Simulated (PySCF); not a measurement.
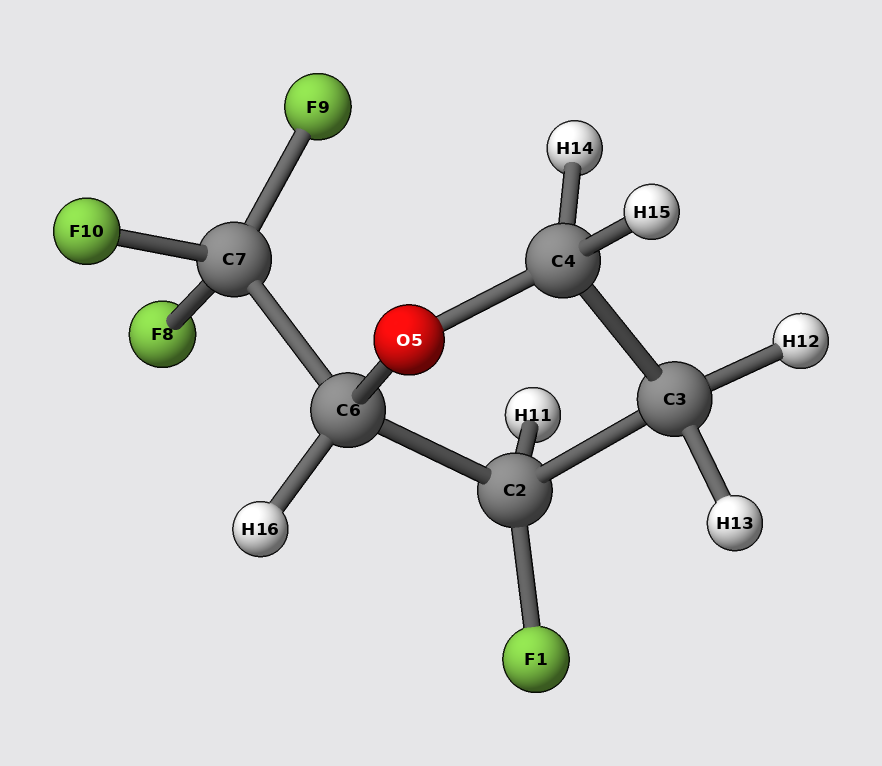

The questions are on isotropic NMR shieldings of the F atoms. Geometry: a frame of a GFN2-xTB molecular-dynamics simulation, not a minimum. Properties computed with GIAO PBE0/pcSseg-1 NMR shielding, non-relativistic, gas phase (PySCF 2.14.0).

Give the isotropic NMR shieldings of the F atoms atom by atom.

| atom | σ (ppm) |
| --- | --- |
| F1 | 392.4 |
| F8 | 181.0 |
| F9 | 222.7 |
| F10 | 238.7 |

Run time: the PBE0/pcSseg-1 NMR shielding run behind this (16 atoms in its input) took 82 s (wall time) on one thread (processor not recorded).
